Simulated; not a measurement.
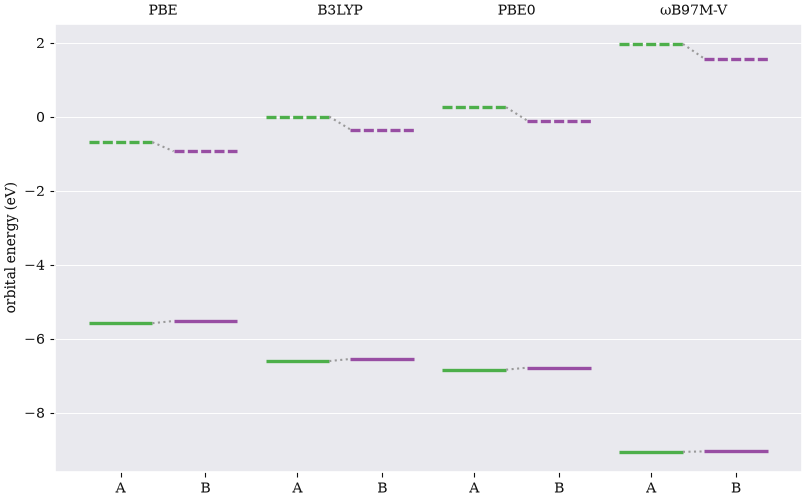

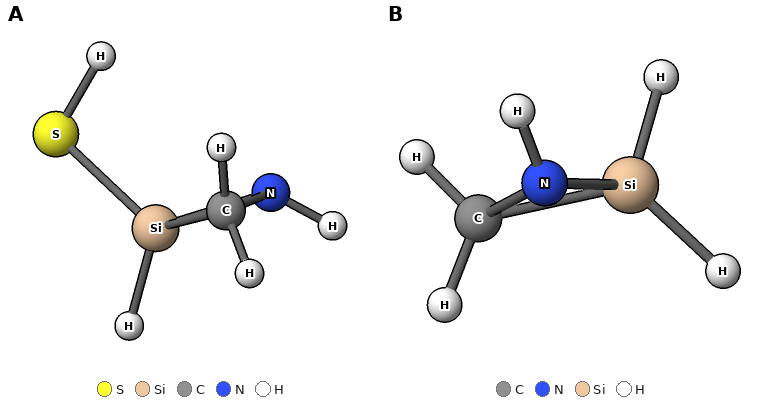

One change: A, CH₅NSSi (SMILES S[Si@@H]1CN1), becomes B, CH₅NSi (SMILES C1N[SiH2]1). SH on Si is replaced by H. HOMO (solid) and LUMO (dashed) computed in def2-TZVPP at PBE0-D4/def2-TZVP geometries, both minima by their frequencies, gas phase. Empty levels above zero depend strongly on the basis.

> What does the change do to HOMO and LUMO?

PBE: the HOMO rises by 0.06 eV, the LUMO falls by 0.25 eV, and the separation goes from 4.89 to 4.59 eV. B3LYP: the HOMO rises by 0.06 eV, the LUMO falls by 0.35 eV, and the separation goes from 6.61 to 6.20 eV. PBE0: the HOMO rises by 0.05 eV, the LUMO falls by 0.36 eV, and the separation goes from 7.10 to 6.68 eV. ωB97M-V: the HOMO hardly moves, the LUMO falls by 0.39 eV, and the separation goes from 11.03 to 10.62 eV.

> Do the functionals agree on the effect?

They agree on the direction for both levels; the HOMO shift lies between 0.01 and 0.06 eV and the LUMO shift between −0.39 and −0.25 eV, while the separations themselves differ by up to 6.1 eV between functionals.
